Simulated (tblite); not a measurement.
C₆H₅ClN₂SSi: frequency calculation

- system: C₆H₅ClN₂SSi, SMILES [SiH3]c1ccc(Cl)c2nsnc12
- method: GFN2-xTB harmonic vibrations, gas phase (tblite 0.8.0)

It belongs to a series of runs on one base structure; here: H replaced by SiH3.

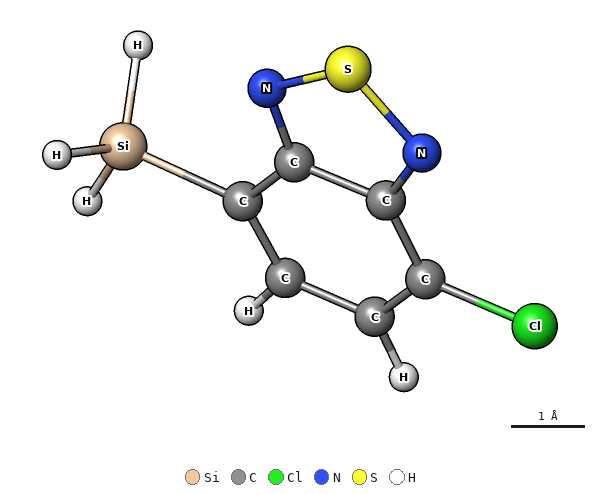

The input geometry (ball-and-stick view, seen at a tilt). Bond lengths as drawn: C–C 1.37 to 1.44 Å, C–Cl 1.72 Å, C–H 1.08 Å, C–N 1.33 Å, C–Si 1.89 Å, H–Si 1.46 to 1.47 Å and N–S 1.60 to 1.61 Å.

**Input file**
```
{"job": {"kind": "ir", "xc": "GFN2-xTB", "basis": "xTB"}, "charge": 0, "multiplicity": 1}
Si     2.589887     0.128159    -0.351944
C      0.740767    -0.183911    -0.152016
C      0.120245    -1.393435    -0.343088
C     -1.265615    -1.582754    -0.183564
C     -2.089658    -0.549704     0.179648
Cl    -3.783674    -0.774479     0.377961
C     -1.519221     0.719634     0.391177
N     -2.119625     1.855332     0.742767
S     -1.009838     3.009779     0.846659
N      0.282055     2.139520     0.454759
C     -0.098272     0.884036     0.219663
H      3.134854     0.590255     0.923326
H      3.192379    -1.151422    -0.735679
H      2.791337     1.127125    -1.400038
H      0.715037    -2.247952    -0.630265
H     -1.688254    -2.561239    -0.350778
```

The first line tells a small driver script what to run in tblite; the rest is the geometry in Å.

Machine: 1 CPU thread, shared host.

Run as:
```bash
OMP_NUM_THREADS=1 python <driver script> task.json out
```

**What the program printed**
```
mode    cm-1     km/mol
  1      66.6      0.02
  2      78.2      0.07
  3     126.2      0.22
  4     155.5      0.28
  5     168.3      0.18
  6     178.6      1.56
  7     286.7      0.08
  8     304.6      3.74
  9     450.8     18.84
 10     452.1      6.20
 11     468.1     17.65
 12     504.5      4.46
 13     525.5      5.76
 14     541.2      1.06
 15     559.5     48.14
 16     592.7     82.90
 17     624.9     22.26
 18     724.8      1.47
 19     727.5      4.75
 20     767.0    168.46
 21     770.8    128.79
 22     783.2    567.96
 23     830.4      8.91
 24     865.4    100.17
 25     887.5     70.45
 26     905.1      0.07
 27     939.1      4.10
 28     987.6     51.90
 29    1137.9      9.23
 30    1194.0      1.72
 31    1273.0     11.56
 32    1307.0      5.40
 33    1326.1      2.00
 34    1382.6     14.26
 35    1486.7     41.60
 36    1514.2     66.36
 37    1570.1     13.41
 38    2248.4    305.24
 39    2278.4    339.88
 40    2279.5    156.06
 41    3082.4     23.82
 42    3102.5     11.82
```

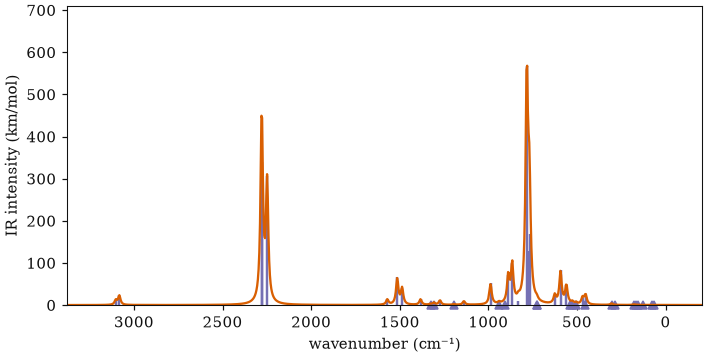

Harmonic infrared spectrum, unscaled: sticks (degenerate modes added up, dark ones marked on the axis) with a Lorentzian envelope of 16 cm⁻¹ full width, scaled to the tallest stick. 42 modes from 67 to 3102 cm⁻¹, none imaginary. The strongest line is at 783 cm⁻¹ (568 km/mol).

**Results in brief**

```csv
quantity,value
outcome,converged
total energy,−837.2269 eV
zero-point energy,57.8340 kcal/mol
wall time,0.91 s
peak memory,0.18 GiB
```

Hardware: one thread of Arm Neoverse V1. The machine was shared with other jobs.
